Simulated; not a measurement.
# H$_{4}$N$_{2}$O$_{2}$W: what the fields show

Input file:

```
crystal:
  periodic: [false, false, false]
  atoms:
    - {symbol: N, position_ang: [-1.093028, 1.224570, -0.336675]}
    - {symbol: W, position_ang: [0.312006, -0.106475, -0.539790]}
    - {symbol: N, position_ang: [0.641192, -1.070374, 1.118398]}
    - {symbol: O, position_ang: [-0.206391, -1.240687, -1.710838]}
    - {symbol: O, position_ang: [1.752463, 0.713082, -0.963984]}
    - {symbol: H, position_ang: [-0.920512, 2.196046, -0.130107]}
    - {symbol: H, position_ang: [-2.060800, 1.058706, -0.564943]}
    - {symbol: H, position_ang: [0.217358, -1.956086, 1.346608]}
    - {symbol: H, position_ang: [1.357713, -0.818773, 1.781340]}
basis:
  gaussian: {orbitals: def2-TZVPP}
hamiltonian: {xc: pbe0, dispersion: d4}
output: {orbitals: {seedname: orbitals}}
```

Run with:

```sh
dft run in.yaml --threads 4 --pin off --events-out ev --progress --plain --max-ram 10444MiB
```

Geometry: PBE0-D4/def2-TZVP; core potentials replace the inner electrons of W.

Theory: RKS PBE0-D4/def2-TZVPP.

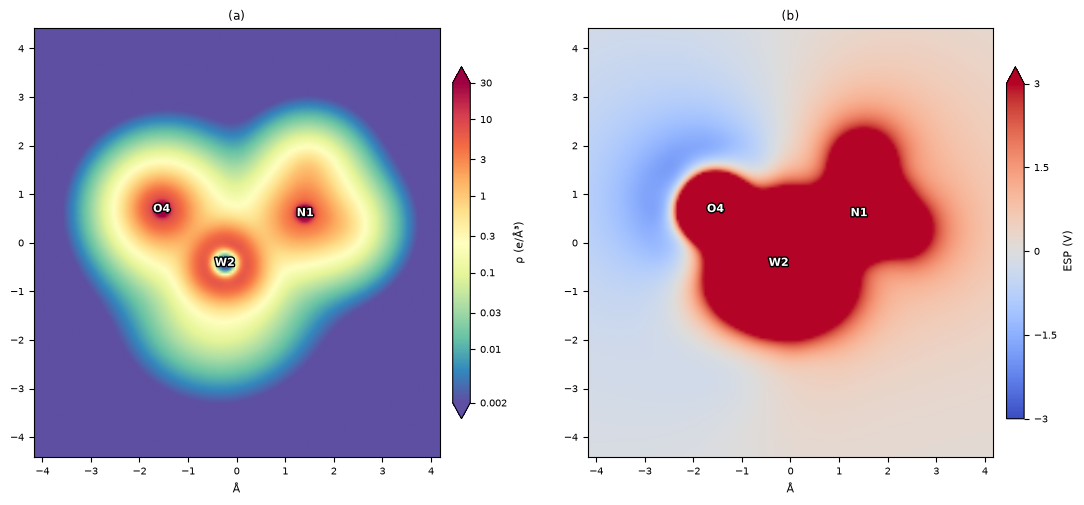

Figure 1. (a) electron density; (b) electrostatic potential on the plane of atoms N1, W2 and O4.

**Interpret the plot.**

Atoms in the plane: N, W and O. W–O (1.71 Å): ρ at the midpoint is about 1.8 e/Å³. W–N (1.95 Å): the density is about 1.1 e/Å³ at the midpoint. In this plane, outside the dense part of the molecule, the potential is most negative (−1.8 V) near O4.

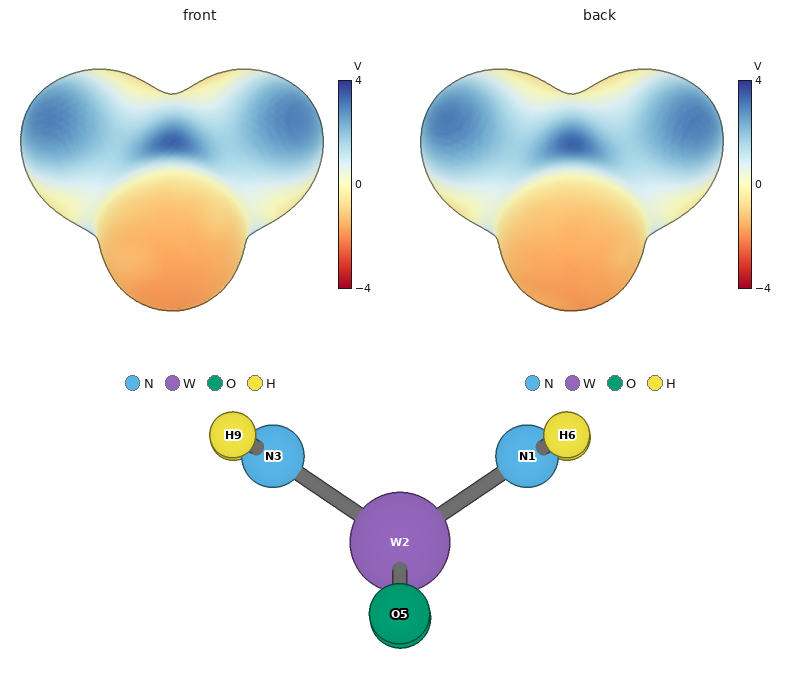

Figure 2. The electrostatic potential painted on the density surface at 0.004 e/bohr³, seen from the front and from behind; red is negative and blue positive. The bare structure is drawn below in the same view.

**Describe the electrostatic potential map.**

The most negative region (about −1.8 V) lies over O4 and O5, the most positive (about +3.3 V) over W2.

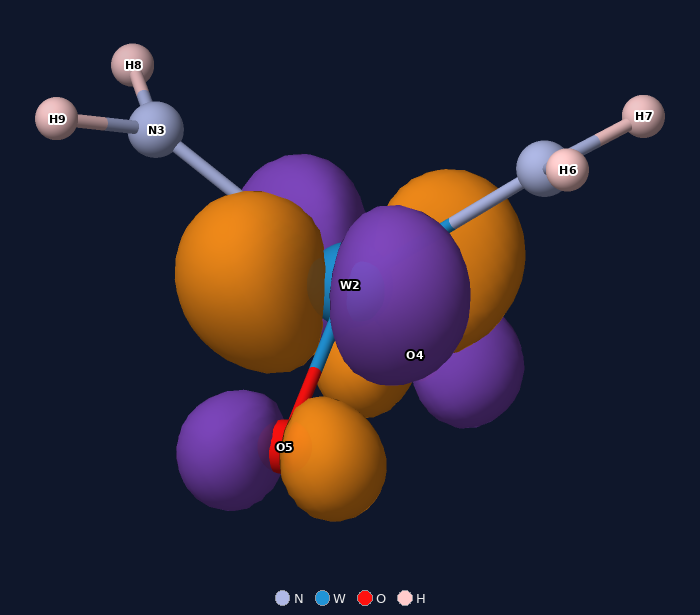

Figure 3. The LUMO at ±0.2 Å⁻³ᐟ² (orange and purple are the two phases), seen at a tilt.

**Where does this orbital lie, and at what energy?**

It lies mainly on W2 (about 55 %), O4 (about 15 %) and O5 (about 15 %). Its energy is −1.17 eV.

Cost: a run of the PBE0-D4/def2-TZVPP single point behind this (9 atoms in its input) took 1.4 s of wall time on 4 threads of Intel Xeon 6975P-C. The host was shared, so the time is rough. The program was a development build.
